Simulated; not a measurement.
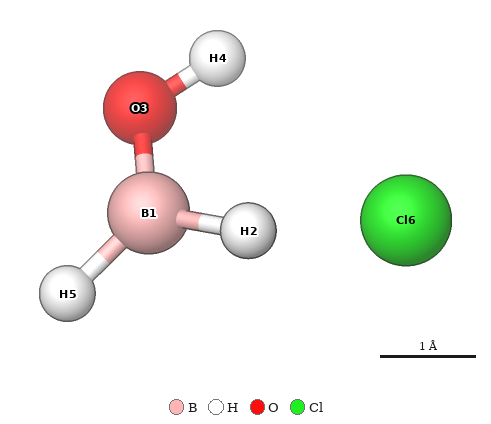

Fig. 1: The structure as given in the input (ball-and-stick view, seen at a tilt; atoms are numbered from 1 in the order of the input).

**Molecular dynamics, with input and output: BH$_{3}$ClO (part 1 of 3)**

- system: BH$_{3}$ClO, multiplicity 2
- method: UKS PBE0-D4/def2-SVP

It belongs to a series of runs on one base structure; here: dynamics from the highest image of the converged band. Figures and captions count atoms from 1; the log counts them from 0 in places.

Log
```
Engine: dft, x86_64-unknown-linux-gnu
Functional definition: PBE0
  parameter a = 0.25
  parameter kappa = 0.804
  parameter beta = 0.06672455060314922
  exchange = (1 - a)*pbe_x(kappa = kappa, mu = beta*pi^2/3) + a*exact_x
  correlation = pbe_c(beta = beta)
641 factors; integrals over basis functions are off by at most 3.8e-4 eV
mean field evaluation 1: about -15278.2344 eV, gradient 2.7e1 eV
mean field evaluation 2: about -15273.2366 eV, gradient 4.5e1 eV
mean field evaluation 4: about -15280.8418 eV, gradient 7.3e-1 eV
mean field evaluation 8: about -15280.8757 eV, gradient 3.3e-2 eV
mean field evaluation 16: about -15280.8757 eV, gradient 7.0e-5 eV
mean field -15280.87572684 eV, -561.5618252118 hartree, gradient 7.0e-5 eV, S^2 0.754239; 0 other end points of the search recorded, 0 dependent functions left out
the calculation of the forces begins
reference -15280.87574701 eV, -561.5618259531 hartree; 17, 16 occupied and 44, 45 virtual orbitals, 641 factors
md step     0: t =     0.00 fs  T =   300.0 K  F+E_penalty+E_count = -15280.93653615 eV  E_kin = 0.155112 eV  conserved = -15280.78142415 eV  (30 SCF iters)
these checks for a lower state are left out or cut short: starts, cluster_reference, orbital_swaps, neighbouring_geometries, increment
641 factors; integrals over basis functions are off by at most 3.8e-4 eV
mean field -15280.87096411 eV, -561.5616501846 hartree, gradient 2.1e-5 eV, S^2 0.754274; 0 other end points of the search recorded, 0 dependent functions left out
the calculation of the forces begins
reference -15280.87098431 eV, -561.5616509270 hartree; 17, 16 occupied and 44, 45 virtual orbitals, 641 factors
md step     1: t =     0.50 fs  T =   291.1 K  F+E_penalty+E_count = -15280.93181316 eV  E_kin = 0.150507 eV  conserved = -15280.78130617 eV  (38 SCF iters)
[... from here on the SCF iterations and repeated set-up lines of each step are left out, up to the last step ...]
md step     2: t =     1.00 fs  T =   267.3 K  F+E_penalty+E_count = -15280.91926342 eV  E_kin = 0.138201 eV  conserved = -15280.78106205 eV  (38 SCF iters)
md step     3: t =     1.50 fs  T =   235.6 K  F+E_penalty+E_count = -15280.90262409 eV  E_kin = 0.121831 eV  conserved = -15280.78079342 eV  (37 SCF iters)
md step     4: t =     2.00 fs  T =   204.0 K  F+E_penalty+E_count = -15280.88607785 eV  E_kin = 0.105491 eV  conserved = -15280.78058696 eV  (38 SCF iters)
md step     5: t =     2.50 fs  T =   178.6 K  F+E_penalty+E_count = -15280.87286363 eV  E_kin = 0.092368 eV  conserved = -15280.78049559 eV  (30 SCF iters)
md step     6: t =     3.00 fs  T =   162.2 K  F+E_penalty+E_count = -15280.86441141 eV  E_kin = 0.083877 eV  conserved = -15280.78053422 eV  (31 SCF iters)
md step     7: t =     3.50 fs  T =   153.6 K  F+E_penalty+E_count = -15280.86010307 eV  E_kin = 0.079425 eV  conserved = -15280.78067805 eV  (31 SCF iters)
md step     8: t =     4.00 fs  T =   148.6 K  F+E_penalty+E_count = -15280.85768444 eV  E_kin = 0.076821 eV  conserved = -15280.78086382 eV  (37 SCF iters)
md step     9: t =     4.50 fs  T =   141.8 K  F+E_penalty+E_count = -15280.85429361 eV  E_kin = 0.073293 eV  conserved = -15280.78100018 eV  (37 SCF iters)
md step    10: t =     5.00 fs  T =   129.4 K  F+E_penalty+E_count = -15280.84789681 eV  E_kin = 0.066895 eV  conserved = -15280.78100161 eV  (37 SCF iters)
md step    11: t =     5.50 fs  T =   111.7 K  F+E_penalty+E_count = -15280.83857545 eV  E_kin = 0.057731 eV  conserved = -15280.78084399 eV  (37 SCF iters)
md step    12: t =     6.00 fs  T =    93.3 K  F+E_penalty+E_count = -15280.82882321 eV  E_kin = 0.048216 eV  conserved = -15280.78060738 eV  (30 SCF iters)
md step    13: t =     6.50 fs  T =    80.9 K  F+E_penalty+E_count = -15280.82227887 eV  E_kin = 0.041834 eV  conserved = -15280.78044531 eV  (29 SCF iters)
md step    14: t =     7.00 fs  T =    79.2 K  F+E_penalty+E_count = -15280.82141259 eV  E_kin = 0.040939 eV  conserved = -15280.78047337 eV  (28 SCF iters)
md step    15: t =     7.50 fs  T =    87.3 K  F+E_penalty+E_count = -15280.82581475 eV  E_kin = 0.045145 eV  conserved = -15280.78066960 eV  (28 SCF iters)
md step    16: t =     8.00 fs  T =    99.8 K  F+E_penalty+E_count = -15280.83251260 eV  E_kin = 0.051618 eV  conserved = -15280.78089434 eV  (29 SCF iters)
md step    17: t =     8.50 fs  T =   110.3 K  F+E_penalty+E_count = -15280.83803389 eV  E_kin = 0.057026 eV  conserved = -15280.78100805 eV  (29 SCF iters)
md step    18: t =     9.00 fs  T =   115.2 K  F+E_penalty+E_count = -15280.84052459 eV  E_kin = 0.059559 eV  conserved = -15280.78096556 eV  (31 SCF iters)
md step    19: t =     9.50 fs  T =   115.4 K  F+E_penalty+E_count = -15280.84050603 eV  E_kin = 0.059687 eV  conserved = -15280.78081861 eV  (29 SCF iters)
md step    20: t =    10.00 fs  T =   115.1 K  F+E_penalty+E_count = -15280.84015652 eV  E_kin = 0.059497 eV  conserved = -15280.78065989 eV  (28 SCF iters)
md step    21: t =    10.50 fs  T =   118.6 K  F+E_penalty+E_count = -15280.84190725 eV  E_kin = 0.061338 eV  conserved = -15280.78056890 eV  (29 SCF iters)
md step    22: t =    11.00 fs  T =   128.8 K  F+E_penalty+E_count = -15280.84718280 eV  E_kin = 0.066596 eV  conserved = -15280.78058686 eV  (29 SCF iters)
md step    23: t =    11.50 fs  T =   145.1 K  F+E_penalty+E_count = -15280.85571707 eV  E_kin = 0.075003 eV  conserved = -15280.78071453 eV  (29 SCF iters)
md step    24: t =    12.00 fs  T =   163.6 K  F+E_penalty+E_count = -15280.86552072 eV  E_kin = 0.084603 eV  conserved = -15280.78091784 eV  (29 SCF iters)
md step    25: t =    12.50 fs  T =   178.5 K  F+E_penalty+E_count = -15280.87343096 eV  E_kin = 0.092298 eV  conserved = -15280.78113283 eV  (29 SCF iters)
md step    26: t =    13.00 fs  T =   183.5 K  F+E_penalty+E_count = -15280.87615212 eV  E_kin = 0.094878 eV  conserved = -15280.78127376 eV  (36 SCF iters)
md step    27: t =    13.50 fs  T =   174.8 K  F+E_penalty+E_count = -15280.87161950 eV  E_kin = 0.090362 eV  conserved = -15280.78125719 eV  (36 SCF iters)
md step    28: t =    14.00 fs  T =   153.2 K  F+E_penalty+E_count = -15280.86026908 eV  E_kin = 0.079219 eV  conserved = -15280.78104960 eV  (36 SCF iters)
md step    29: t =    14.50 fs  T =   125.2 K  F+E_penalty+E_count = -15280.84547444 eV  E_kin = 0.064757 eV  conserved = -15280.78071701 eV  (28 SCF iters)
md step    30: t =    15.00 fs  T =   100.6 K  F+E_penalty+E_count = -15280.83245398 eV  E_kin = 0.052033 eV  conserved = -15280.78042052 eV  (28 SCF iters)
md step    31: t =    15.50 fs  T =    88.0 K  F+E_penalty+E_count = -15280.82579962 eV  E_kin = 0.045478 eV  conserved = -15280.78032203 eV  (28 SCF iters)
md step    32: t =    16.00 fs  T =    90.1 K  F+E_penalty+E_count = -15280.82705746 eV  E_kin = 0.046597 eV  conserved = -15280.78046090 eV  (28 SCF iters)
md step    33: t =    16.50 fs  T =   103.3 K  F+E_penalty+E_count = -15280.83413797 eV  E_kin = 0.053412 eV  conserved = -15280.78072626 eV  (29 SCF iters)
md step    34: t =    17.00 fs  T =   119.9 K  F+E_penalty+E_count = -15280.84296193 eV  E_kin = 0.062010 eV  conserved = -15280.78095214 eV  (36 SCF iters)
md step    35: t =    17.50 fs  T =   133.3 K  F+E_penalty+E_count = -15280.84996831 eV  E_kin = 0.068933 eV  conserved = -15280.78103562 eV  (36 SCF iters)
md step    36: t =    18.00 fs  T =   140.7 K  F+E_penalty+E_count = -15280.85374475 eV  E_kin = 0.072769 eV  conserved = -15280.78097563 eV  (36 SCF iters)
md step    37: t =    18.50 fs  T =   143.7 K  F+E_penalty+E_count = -15280.85512931 eV  E_kin = 0.074293 eV  conserved = -15280.78083680 eV  (36 SCF iters)
md step    38: t =    19.00 fs  T =   146.1 K  F+E_penalty+E_count = -15280.85625773 eV  E_kin = 0.075561 eV  conserved = -15280.78069629 eV  (30 SCF iters)
md step    39: t =    19.50 fs  T =   152.3 K  F+E_penalty+E_count = -15280.85934867 eV  E_kin = 0.078736 eV  conserved = -15280.78061255 eV  (30 SCF iters)
md step    40: t =    20.00 fs  T =   164.6 K  F+E_penalty+E_count = -15280.86574448 eV  E_kin = 0.085128 eV  conserved = -15280.78061657 eV  (30 SCF iters)
md step    41: t =    20.50 fs  T =   183.1 K  F+E_penalty+E_count = -15280.87538809 eV  E_kin = 0.094676 eV  conserved = -15280.78071197 eV  (30 SCF iters)
md step    42: t =    21.00 fs  T =   204.8 K  F+E_penalty+E_count = -15280.88676813 eV  E_kin = 0.105896 eV  conserved = -15280.78087241 eV  (36 SCF iters)
md step    43: t =    21.50 fs  T =   225.0 K  F+E_penalty+E_count = -15280.89736674 eV  E_kin = 0.116328 eV  conserved = -15280.78103904 eV  (36 SCF iters)
md step    44: t =    22.00 fs  T =   238.8 K  F+E_penalty+E_count = -15280.90461559 eV  E_kin = 0.123484 eV  conserved = -15280.78113144 eV  (37 SCF iters)
md step    45: t =    22.50 fs  T =   243.8 K  F+E_penalty+E_count = -15280.90714374 eV  E_kin = 0.126058 eV  conserved = -15280.78108615 eV  (37 SCF iters)
md step    46: t =    23.00 fs  T =   241.3 K  F+E_penalty+E_count = -15280.90570011 eV  E_kin = 0.124787 eV  conserved = -15280.78091352 eV  (37 SCF iters)
md step    47: t =    23.50 fs  T =   236.3 K  F+E_penalty+E_count = -15280.90292229 eV  E_kin = 0.122199 eV  conserved = -15280.78072287 eV  (37 SCF iters)
md step    48: t =    24.00 fs  T =   234.0 K  F+E_penalty+E_count = -15280.90165492 eV  E_kin = 0.120994 eV  conserved = -15280.78066076 eV  (38 SCF iters)
md step    49: t =    24.50 fs  T =   235.9 K  F+E_penalty+E_count = -15280.90277534 eV  E_kin = 0.121985 eV  conserved = -15280.78079065 eV  (38 SCF iters)
md step    50: t =    25.00 fs  T =   238.4 K  F+E_penalty+E_count = -15280.90427531 eV  E_kin = 0.123245 eV  conserved = -15280.78102984 eV  (39 SCF iters)
md step    51: t =    25.50 fs  T =   234.5 K  F+E_penalty+E_count = -15280.90248547 eV  E_kin = 0.121268 eV  conserved = -15280.78121707 eV  (38 SCF iters)
md step    52: t =    26.00 fs  T =   219.0 K  F+E_penalty+E_count = -15280.89448274 eV  E_kin = 0.113247 eV  conserved = -15280.78123608 eV  (39 SCF iters)
md step    53: t =    26.50 fs  T =   191.1 K  F+E_penalty+E_count = -15280.87988360 eV  E_kin = 0.098805 eV  conserved = -15280.78107878 eV  (37 SCF iters)
md step    54: t =    27.00 fs  T =   155.2 K  F+E_penalty+E_count = -15280.86104076 eV  E_kin = 0.080220 eV  conserved = -15280.78082059 eV  (38 SCF iters)
md step    55: t =    27.50 fs  T =   118.7 K  F+E_penalty+E_count = -15280.84192981 eV  E_kin = 0.061367 eV  conserved = -15280.78056278 eV  (42 SCF iters)
md step    56: t =    28.00 fs  T =    89.3 K  F+E_penalty+E_count = -15280.82657787 eV  E_kin = 0.046189 eV  conserved = -15280.78038851 eV  (30 SCF iters)
md step    57: t =    28.50 fs  T =    72.3 K  F+E_penalty+E_count = -15280.81772960 eV  E_kin = 0.037385 eV  conserved = -15280.78034472 eV  (30 SCF iters)
md step    58: t =    29.00 fs  T =    68.9 K  F+E_penalty+E_count = -15280.81607524 eV  E_kin = 0.035636 eV  conserved = -15280.78043911 eV  (30 SCF iters)
md step    59: t =    29.50 fs  T =    76.4 K  F+E_penalty+E_count = -15280.82012576 eV  E_kin = 0.039486 eV  conserved = -15280.78063989 eV  (30 SCF iters)
md step    60: t =    30.00 fs  T =    88.7 K  F+E_penalty+E_count = -15280.82674329 eV  E_kin = 0.045867 eV  conserved = -15280.78087644 eV  (30 SCF iters)
md step    61: t =    30.50 fs  T =    99.1 K  F+E_penalty+E_count = -15280.83228703 eV  E_kin = 0.051236 eV  conserved = -15280.78105098 eV  (30 SCF iters)
md step    62: t =    31.00 fs  T =   102.7 K  F+E_penalty+E_count = -15280.83415467 eV  E_kin = 0.053082 eV  conserved = -15280.78107241 eV  (38 SCF iters)
md step    63: t =    31.50 fs  T =    99.1 K  F+E_penalty+E_count = -15280.83215259 eV  E_kin = 0.051238 eV  conserved = -15280.78091441 eV  (30 SCF iters)
md step    64: t =    32.00 fs  T =    93.1 K  F+E_penalty+E_count = -15280.82882178 eV  E_kin = 0.048162 eV  conserved = -15280.78065971 eV  (30 SCF iters)
md step    65: t =    32.50 fs  T =    92.1 K  F+E_penalty+E_count = -15280.82811210 eV  E_kin = 0.047640 eV  conserved = -15280.78047233 eV  (30 SCF iters)
md step    66: t =    33.00 fs  T =   101.4 K  F+E_penalty+E_count = -15280.83289916 eV  E_kin = 0.052416 eV  conserved = -15280.78048330 eV  (30 SCF iters)
md step    67: t =    33.50 fs  T =   120.6 K  F+E_penalty+E_count = -15280.84303325 eV  E_kin = 0.062348 eV  conserved = -15280.78068516 eV  (30 SCF iters)
md step    68: t =    34.00 fs  T =   144.1 K  F+E_penalty+E_count = -15280.85543865 eV  E_kin = 0.074494 eV  conserved = -15280.78094485 eV  (30 SCF iters)
md step    69: t =    34.50 fs  T =   164.3 K  F+E_penalty+E_count = -15280.86608491 eV  E_kin = 0.084967 eV  conserved = -15280.78111765 eV  (30 SCF iters)
md step    70: t =    35.00 fs  T =   176.1 K  F+E_penalty+E_count = -15280.87219411 eV  E_kin = 0.091052 eV  conserved = -15280.78114190 eV  (38 SCF iters)
md step    71: t =    35.50 fs  T =   178.3 K  F+E_penalty+E_count = -15280.87325728 eV  E_kin = 0.092211 eV  conserved = -15280.78104647 eV  (38 SCF iters)
md step    72: t =    36.00 fs  T =   173.6 K  F+E_penalty+E_count = -15280.87066760 eV  E_kin = 0.089765 eV  conserved = -15280.78090298 eV  (31 SCF iters)
md step    73: t =    36.50 fs  T =   166.1 K  F+E_penalty+E_count = -15280.86663695 eV  E_kin = 0.085857 eV  conserved = -15280.78077989 eV  (31 SCF iters)
md step    74: t =    37.00 fs  T =   159.3 K  F+E_penalty+E_count = -15280.86310307 eV  E_kin = 0.082381 eV  conserved = -15280.78072168 eV  (31 SCF iters)
md step    75: t =    37.50 fs  T =   155.2 K  F+E_penalty+E_count = -15280.86099441 eV  E_kin = 0.080249 eV  conserved = -15280.78074505 eV  (31 SCF iters)
md step    76: t =    38.00 fs  T =   153.0 K  F+E_penalty+E_count = -15280.85995301 eV  E_kin = 0.079115 eV  conserved = -15280.78083829 eV  (30 SCF iters)
md step    77: t =    38.50 fs  T =   150.0 K  F+E_penalty+E_count = -15280.85853986 eV  E_kin = 0.077581 eV  conserved = -15280.78095849 eV  (31 SCF iters)
md step    78: t =    39.00 fs  T =   142.9 K  F+E_penalty+E_count = -15280.85494444 eV  E_kin = 0.073909 eV  conserved = -15280.78103495 eV  (38 SCF iters)
md step    79: t =    39.50 fs  T =   129.8 K  F+E_penalty+E_count = -15280.84810879 eV  E_kin = 0.067117 eV  conserved = -15280.78099182 eV  (38 SCF iters)
md step    80: t =    40.00 fs  T =   112.3 K  F+E_penalty+E_count = -15280.83886959 eV  E_kin = 0.058072 eV  conserved = -15280.78079799 eV  (38 SCF iters)
md step    81: t =    40.50 fs  T =    96.4 K  F+E_penalty+E_count = -15280.83035135 eV  E_kin = 0.049833 eV  conserved = -15280.78051884 eV  (31 SCF iters)
md step    82: t =    41.00 fs  T =    90.1 K  F+E_penalty+E_count = -15280.82688815 eV  E_kin = 0.046578 eV  conserved = -15280.78031021 eV  (32 SCF iters)
md step    83: t =    41.50 fs  T =    99.3 K  F+E_penalty+E_count = -15280.83164867 eV  E_kin = 0.051329 eV  conserved = -15280.78031973 eV  (31 SCF iters)
md step    84: t =    42.00 fs  T =   123.6 K  F+E_penalty+E_count = -15280.84444790 eV  E_kin = 0.063883 eV  conserved = -15280.78056530 eV  (30 SCF iters)
md step    85: t =    42.50 fs  T =   155.9 K  F+E_penalty+E_count = -15280.86150082 eV  E_kin = 0.080587 eV  conserved = -15280.78091370 eV  (36 SCF iters)
md step    86: t =    43.00 fs  T =   186.1 K  F+E_penalty+E_count = -15280.87741028 eV  E_kin = 0.096225 eV  conserved = -15280.78118536 eV  (36 SCF iters)
md step    87: t =    43.50 fs  T =   206.2 K  F+E_penalty+E_count = -15280.88788740 eV  E_kin = 0.106613 eV  conserved = -15280.78127408 eV  (36 SCF iters)
md step    88: t =    44.00 fs  T =   213.2 K  F+E_penalty+E_count = -15280.89143588 eV  E_kin = 0.110253 eV  conserved = -15280.78118252 eV  (36 SCF iters)
md step    89: t =    44.50 fs  T =   209.7 K  F+E_penalty+E_count = -15280.88939041 eV  E_kin = 0.108406 eV  conserved = -15280.78098419 eV  (35 SCF iters)
md step    90: t =    45.00 fs  T =   201.2 K  F+E_penalty+E_count = -15280.88481468 eV  E_kin = 0.104044 eV  conserved = -15280.78077045 eV  (36 SCF iters)
md step    91: t =    45.50 fs  T =   194.3 K  F+E_penalty+E_count = -15280.88105712 eV  E_kin = 0.100439 eV  conserved = -15280.78061827 eV  (36 SCF iters)
md step    92: t =    46.00 fs  T =   193.3 K  F+E_penalty+E_count = -15280.88050167 eV  E_kin = 0.099924 eV  conserved = -15280.78057737 eV  (36 SCF iters)
md step    93: t =    46.50 fs  T =   199.4 K  F+E_penalty+E_count = -15280.88376175 eV  E_kin = 0.103099 eV  conserved = -15280.78066281 eV  (35 SCF iters)
md step    94: t =    47.00 fs  T =   210.1 K  F+E_penalty+E_count = -15280.88945585 eV  E_kin = 0.108609 eV  conserved = -15280.78084668 eV  (35 SCF iters)
md step    95: t =    47.50 fs  T =   219.8 K  F+E_penalty+E_count = -15280.89468419 eV  E_kin = 0.113629 eV  conserved = -15280.78105508 eV  (35 SCF iters)
md step    96: t =    48.00 fs  T =   222.5 K  F+E_penalty+E_count = -15280.89621677 eV  E_kin = 0.115031 eV  conserved = -15280.78118537 eV  (35 SCF iters)
```

The PBE0-D4/def2-SVP dynamics run behind this (6 atoms in its input) took 7.1 min of wall time on one thread of AMD EPYC 7R43 (Zen 3), with a peak memory of 0.16 GiB. Launch command: `dft run input.yaml --threads 1 --pin off --max-ram 2048MiB --backend cpu --events-out ev --progress --plain --runs-dir out`. The host was shared, and the program was a development build.
